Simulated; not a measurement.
# Simulated STM of Pt(100)-(3x1)-Sn, hollow site, part 2 of 3

Wanted: filled- and empty-state images of Pt(100)-(3x1)-Sn, hollow site.

Plane-wave DFT, LDA, built-in PAW (the session's first sound run).

So far, work function, upper face (eV): step 2 (relaxing the slab) 4.90.

### Step 3. Band densities for the images

This step: plane-wave DFT, LDA, built-in PAW; Tersoff-Hamann images.

In the Tersoff-Hamann model the current follows the density of the states between the Fermi level and the bias, at the tip's place. That density is a faint tail, so the mesh is dense, empty bands are added and converged tightly, and narrow windows give the spectrum.

Contents of input.yaml:

```yaml
crystal:
  lattice:
    - [8.3155757468, 0.0, 0.0]
    - [0.0, 2.7718585823, 0.0]
    - [0.0, 0.0, 24.8858414693]
  atoms:
    - { symbol: Pt, position: [0.1666666667, 0.5, 0.341559678] }
    - { symbol: Pt, position: [0.5000000017, 0.5, 0.341559678] }
    - { symbol: Pt, position: [0.8333333317, 0.5, 0.341559678] }
    - { symbol: Pt, position: [1.7e-09, 0.0, 0.4203193214] }
    - { symbol: Pt, position: [0.3333333317, 0.0, 0.4203193214] }
    - { symbol: Pt, position: [0.6666666667, 0.0, 0.4203193214] }
    - { symbol: Pt, position: [0.1666666667, 0.5, 0.4985788347] }
    - { symbol: Pt, position: [0.4979254182, 0.5, 0.4965530975] }
    - { symbol: Pt, position: [0.8354079151, 0.5, 0.4965530975] }
    - { symbol: Pt, position: [-0.0105122084, 0.0, 0.5768491842] }
    - { symbol: Pt, position: [0.3438455417, 0.0, 0.5768491842] }
    - { symbol: Pt, position: [0.6666666667, 0.0, 0.571726652] }
    - { symbol: Sn, position: [0.1666666667, 0.5, 0.6505482134] }
kpoints:
  mp_grid: { grid: [8, 22, 1] }
hamiltonian:
  xc: lda
scf:
  occupations: { method: fermi_dirac, width: 0.05 }
  convergence: { dr2_threshold: 1.0e-09 }
  n_extra_bands: 26
efield:
  axis: 3
  dipole_correction: true
  ramp_position: 0.97
  ramp_width: 0.06
output:
  band_densities:
    - { e_range: [-0.2, 0] }
    - { e_range: [-0.7, 0] }
    - { e_range: [-1.5, 0] }
    - { e_range: [0, 0.2] }
    - { e_range: [0, 0.7] }
    - { e_range: [0, 1.5] }
    - { e_range: [-2.0, -1.8] }
    - { e_range: [-1.8, -1.6] }
    - { e_range: [-1.6, -1.4] }
    - { e_range: [-1.4, -1.2] }
    - { e_range: [-1.2, -1.0] }
    - { e_range: [-1.0, -0.8] }
    - { e_range: [-0.8, -0.6] }
    - { e_range: [-0.6, -0.4] }
    - { e_range: [-0.4, -0.2] }
    - { e_range: [0.2, 0.4] }
    - { e_range: [0.4, 0.6] }
    - { e_range: [0.6, 0.8] }
    - { e_range: [0.8, 1.0] }
    - { e_range: [1.0, 1.2] }
    - { e_range: [1.2, 1.4] }
    - { e_range: [1.4, 1.6] }
    - { e_range: [1.6, 1.8] }
    - { e_range: [1.8, 2.0] }
  band_residual_tolerance: 0.0001
  dos: { projected: true, e_range: [-5, 4] }
  write_potential: true
  write_density: true
  volumetric_format: npy
```

The run is started by

```sh
$ dft run input.yaml --threads 4 --pin off --max-ram 6144MiB --backend cpu --events-out ev --progress --plain --runs-dir out
```

Numbers of over 12 decimals in the logs are rounded to 6 here.

The log of the run:

```text
[...]
Crystal: 13 atoms, lattice volume = 573.609 Å³
Basis set: ecut = 420 eV, 11225 PW (Γ)
Bands: 141, of which v1, the nominal top of the filled ones, is band 115 counted from 1 (114 counted from 0)
Symmetry: 4 space group operations
[...]
k-points: 60 of 176
[...]
SCF iter   1: F=—  HF=-152814.365439 eV  |F-HF|=—  |Δ(HF+E_count)|=         —  Δρ=9.29e-3  dr2=4.32e0  ethr=1.77e-3  p=0.093 e·Å  D=2.92e-2 V/Å  ΔV_dip=-0.73 eV  dr2_dipole=1.20e0  V_vac-E_F(+/−)=4.77/5.50 eV  ⟨swp⟩=7.7  Hψ=36424  notcnv=0  defer=545
[...]
SCF iter  15: F=-152814.248164 eV  HF=-152814.248164 eV  |F-HF|=4.66e-10  |Δ(HF+E_count)|=  4.66e-10  Δρ=9.58e-8  dr2=1.35e-10  ethr=1.00e-12  p=0.143 e·Å  D=4.52e-2 V/Å  ΔV_dip=-1.12 eV  dr2_dipole=7.95e-12  V_vac-E_F(+/−)=4.91/6.04 eV  ⟨swp⟩=21.7  Hψ=33701  notcnv=0
SCF 1 converged in 15 iterations: F = -152814.248164 eV  dr2 = 1.35e-10
[...]
SCF converged after 15 iterations
Free energy (F): -152814.248164 eV
[...]
Internal energy: -152814.065067 eV  (E = F + TS)
E sigma→0 (E₀):  -152814.156615 eV
Entropy (-TS):   -0.183097 eV (-14.084 meV/atom)
Fermi energy:    4.216924 eV
Dipole field:    D = 0.045199 V/Å  (p = 0.143278 e·Å, saw-weighted, corrected)
Work function:   Φ+ = 4.9133 eV   Φ− = 6.0381 eV
[...]
--- Band table (eV; the first three rows and the last of 60) ---
  k-point 0: bands = [... 111 lower, 3.6618, 3.6737, 3.8461, 3.9526, 4.1193, 4.1365, 4.2025, 4.2398, ... 22 higher]
  k-point 1: bands = [... 111 lower, 3.5995, 3.6897, 3.8625, 3.9702, 4.0810, 4.1543, 4.1549, 4.2547, ... 22 higher]
  k-point 2: bands = [... 111 lower, 3.6171, 3.6652, 3.7073, 3.7960, 4.0114, 4.0831, 4.1030, 4.2124, ... 22 higher]
  k-point 59: bands = [... 111 lower, 4.6514, 4.6781, 4.9577, 5.2937, 5.7981, 6.2501, 6.3757, 6.4037, ... 22 higher]
--- Band densities, each state counted as filled ---
  window                                       electrons  max residual (eV)  cut levels
  e_range: [-0.2, 0]                            4.159091             4.3e-6           0
  e_range: [-0.7, 0]                           13.306818             4.3e-6           0
  e_range: [-1.5, 0]                           28.886364             4.3e-6           0
  e_range: [0, 0.2]                             4.272727             1.9e-5           0
  e_range: [0, 0.7]                             8.522727             4.9e-5           0
  e_range: [0, 1.5]                            11.897727             4.9e-5           0
  e_range: [-2, -1.8]                           4.147727             2.3e-6           0
  e_range: [-1.8, -1.6]                         3.715909             2.0e-6           0
  e_range: [-1.6, -1.4]                         3.102273             2.2e-6           0
  e_range: [-1.4, -1.2]                         4.397727             2.1e-6           0
  e_range: [-1.2, -1]                           3.693182             2.2e-6           0
  e_range: [-1, -0.8]                           4.034091             2.1e-6           0
  e_range: [-0.8, -0.6]                         4.272727             2.4e-6           0
  e_range: [-0.6, -0.4]                         3.397727             2.3e-6           0
  e_range: [-0.4, -0.2]                         3.681818             2.3e-6           0
  e_range: [0.2, 0.4]                           2.250000             2.4e-5           0
  e_range: [0.4, 0.6]                           1.386364             4.0e-5           0
  e_range: [0.6, 0.8]                           1.147727             4.9e-5           0
  e_range: [0.8, 1]                             0.670455             4.6e-5           0
  e_range: [1, 1.2]                             0.943182             4.2e-5           0
  e_range: [1.2, 1.4]                           0.909091             2.4e-5           0
  e_range: [1.4, 1.6]                           0.840909             3.1e-5           0
  e_range: [1.6, 1.8]                           0.761364             2.8e-5           0
  e_range: [1.8, 2]                             1.011364             3.1e-5           0
```

The job ended after 7.7 min (4 threads of Arm Neoverse N1, shared host; peak memory 5.1 GiB).

The column dr2 measures how far the density is from self-consistency, as an energy; F and HF (Harris–Foulkes) agree once it is small.

Numbers from this step:

* energy at zero smearing: -152814.1566 eV
* work function, upper face: 4.913 eV
* work function, lower face: 6.038 eV
* dipole along the normal: 0.1433 e·Å
* decay constant at -0.2 V: 1.216 Å⁻¹
* decay constant at -0.7 V: 1.276 Å⁻¹
* decay constant at -1.5 V: 1.309 Å⁻¹
* decay constant at +0.2 V: 1.208 Å⁻¹
* decay constant at +0.7 V: 1.196 Å⁻¹
* decay constant at +1.5 V: 1.147 Å⁻¹
* step between the vacuum levels: -1.125 eV

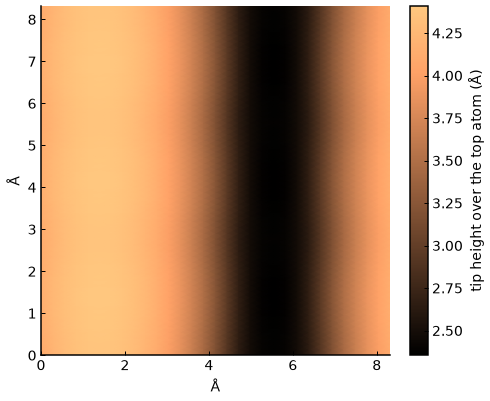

Tip height over the top atom over a1 and a2. Constant current at the density 2.576e-06 e/Å^3, sample bias +0.2 V. The cell is repeated, with its origin at the lower left corner.

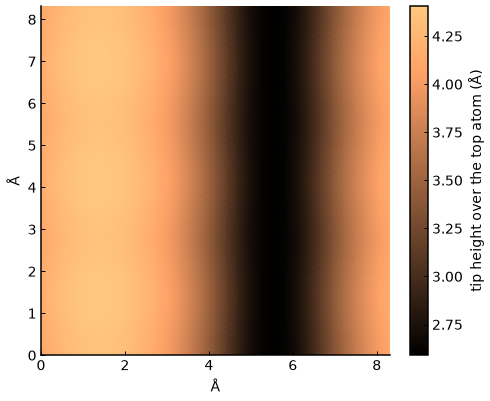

Tip height over the top atom over a1 and a2. Constant current at the density 2.174e-05 e/Å^3, sample bias +1.5 V. The cell is repeated, with its origin at the lower left corner.

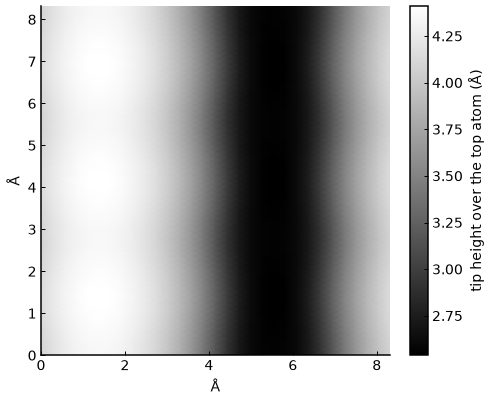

Tip height over the top atom over a1 and a2. Constant current at the density 7.379e-06 e/Å^3, sample bias -0.7 V. The cell is repeated, with its origin at the lower left corner.

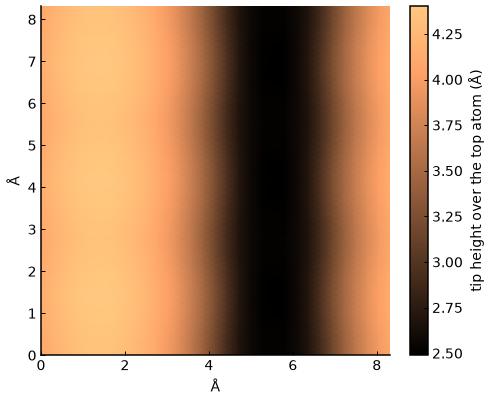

Tip height over the top atom over a1 and a2. Constant current at the density 1.419e-05 e/Å^3, sample bias -1.5 V. The cell is repeated, with its origin at the lower left corner.

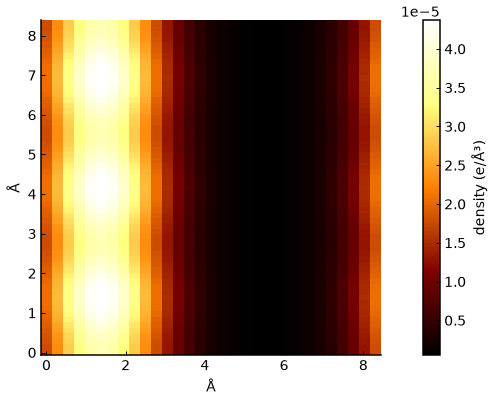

Density over a1 and a2. Constant height 4 Å over the top atom, sample bias -1.5 V. The cell is repeated, with its origin at the lower left corner.

Local density of states 4 A over the top atom against energy, zero at the Fermi level; values in e/(Å³ eV):

```csv
energy (eV),mean over the cell,over Sn (atom 13),over Pt (atom 10)
-1.90,4.8e-6,1.4e-5,6.4e-6
-1.70,8.0e-6,2.4e-5,1.1e-5
-1.50,6.0e-6,1.9e-5,7.7e-6
-1.30,8.1e-6,2.5e-5,1.0e-5
-1.10,8.0e-6,2.5e-5,1.0e-5
-0.90,9.3e-6,2.9e-5,1.2e-5
-0.70,1.1e-5,3.3e-5,1.3e-5
-0.50,9.0e-6,3.0e-5,1.1e-5
-0.30,7.9e-6,2.6e-5,9.2e-6
-0.10,1.5e-5,4.5e-5,2.0e-5
0.10,1.3e-5,3.7e-5,1.7e-5
0.30,1.4e-5,3.8e-5,1.8e-5
0.50,1.1e-5,3.4e-5,1.4e-5
0.70,1.7e-5,4.7e-5,2.2e-5
0.90,8.7e-6,2.6e-5,1.1e-5
1.10,1.9e-5,4.9e-5,2.5e-5
1.30,1.2e-5,3.4e-5,1.6e-5
1.50,2.7e-5,6.4e-5,3.6e-5
1.70,3.2e-5,7.3e-5,4.4e-5
1.90,3.4e-5,8.5e-5,4.6e-5
```

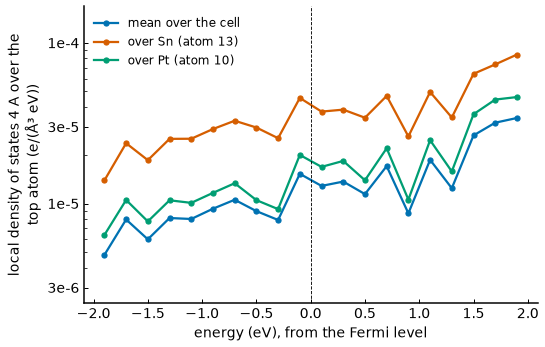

Local density of states 4 A over the top atom, plotted against energy.

States from 0 to 1.5 eV. Table of planar mean of the window's density by height over the top atom:

```csv
height over the top atom (Å),planar mean of the window's density (e/Å³)
1.50,0.00542
1.75,0.00334
2.00,0.00199
2.25,0.00116
2.50,6.7e-4
2.75,3.8e-4
3.00,2.2e-4
3.25,1.2e-4
3.50,6.9e-5
3.75,3.9e-5
4.00,2.2e-5
4.25,1.2e-5
4.50,6.9e-6
4.75,3.9e-6
5.00,2.2e-6
5.25,1.2e-6
5.50,7.1e-7
5.75,4.0e-7
6.00,2.3e-7
6.25,1.3e-7
6.50,7.6e-8
6.75,4.4e-8
7.00,2.6e-8
```

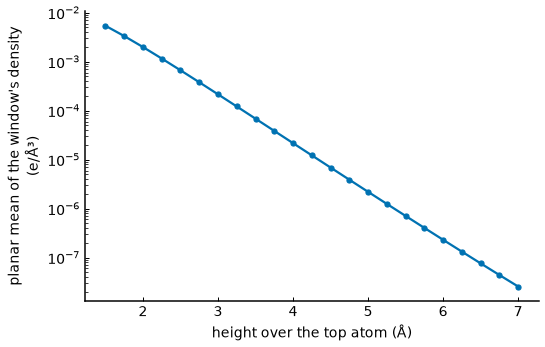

Planar mean of the window's density, plotted against height over the top atom.

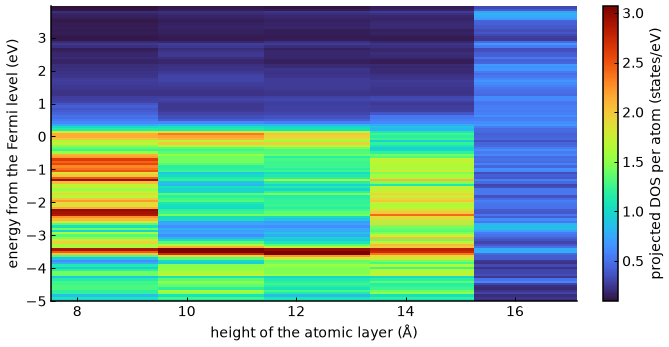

Projected DOS per atom over height of the atomic layer and energy from the Fermi level. Layers: Pt3 Pt3 Pt3 Pt3 Sn from below.

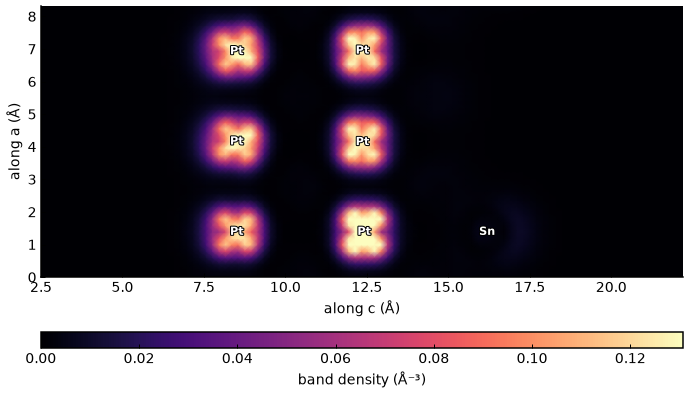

Band density in the ca plane at fractional y = 0.500, with atoms of Pt and Sn within 0.2 Å of it. The far vacuum is left out of the map.

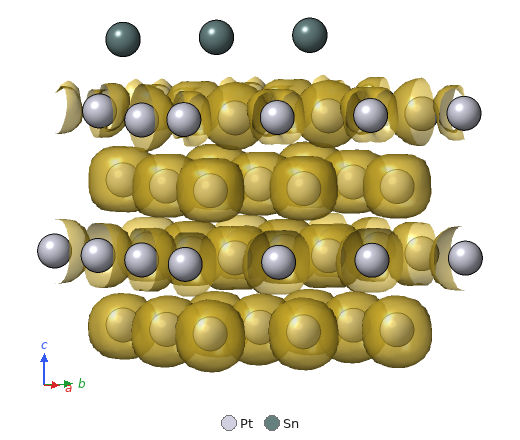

Surface of band density = 0.032 Å⁻³, which holds about 70 % of the integral of its size. 1×3×1 cells are drawn.

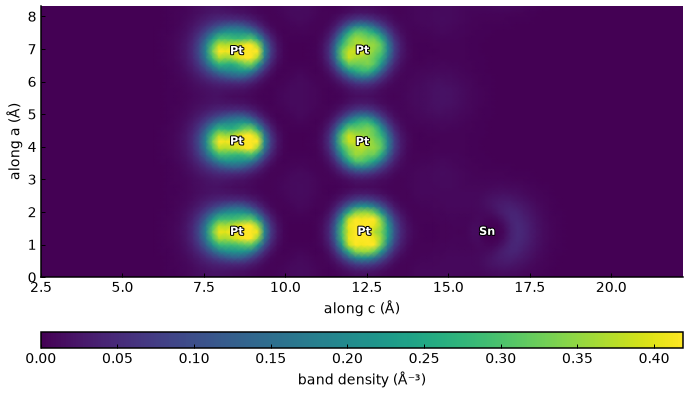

Band density in the ca plane at fractional y = 0.500, with atoms of Pt and Sn within 0.2 Å of it. The far vacuum is left out of the map.

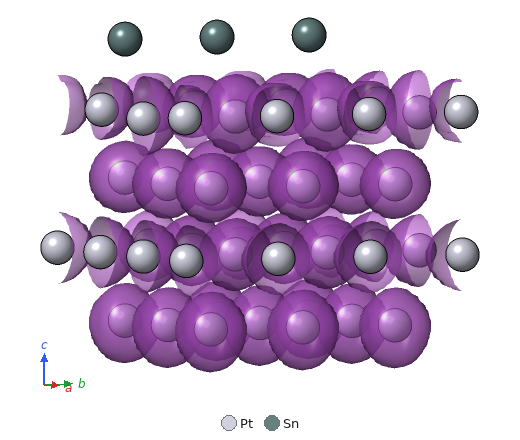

Surface of band density = 0.091 Å⁻³, which holds about 70 % of the integral of its size. 1×3×1 cells are drawn.

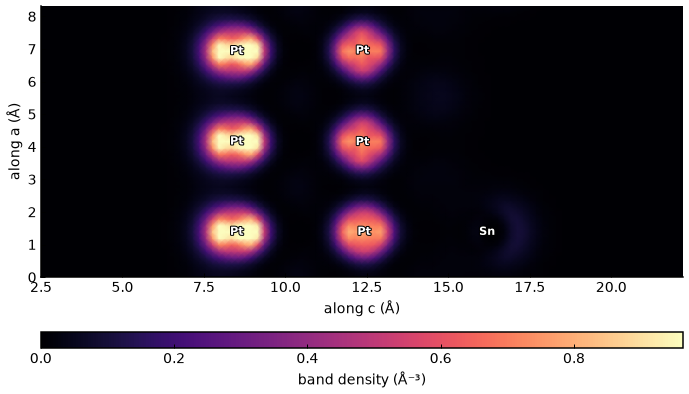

Band density in the ca plane at fractional y = 0.500, with atoms of Pt and Sn within 0.2 Å of it. The far vacuum is left out of the map.

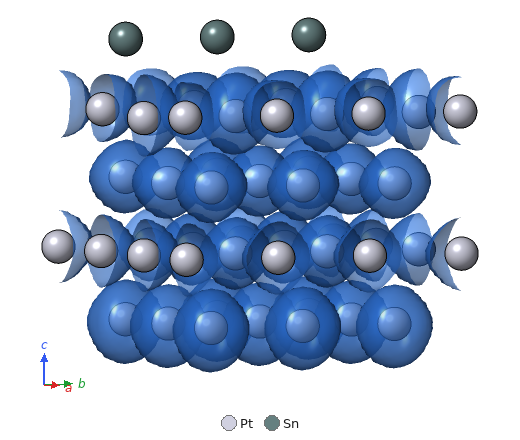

Surface of band density = 0.18 Å⁻³, which holds about 70 % of the integral of its size. 1×3×1 cells are drawn.

By hand: a state at energy E under a flat barrier decays with κ = 0.512 √(barrier in eV) Å⁻¹. For the window at +0.2 V the mean barrier is 4.91 − (+0.10) = 4.81 eV, so κ = 1.12 Å⁻¹ for states at the zone centre; the fit gives 1.21 Å⁻¹. It is larger, as for states with momentum along the surface, which decay faster.

Over the biases and setpoints the corrugation runs from 1.8 to 2.1 Å.

(Part 2 of 3 ends here.)

[Logs are printed without paths, hosts, clocks, repeated set-up lines and the standing remarks that a program may print on its own settings, such as how far it seeks lower states.]

[Hosts, paths, dates, database ids (printed as entryN), source tags and the programs' standing remarks are cut or masked in the printed files.]
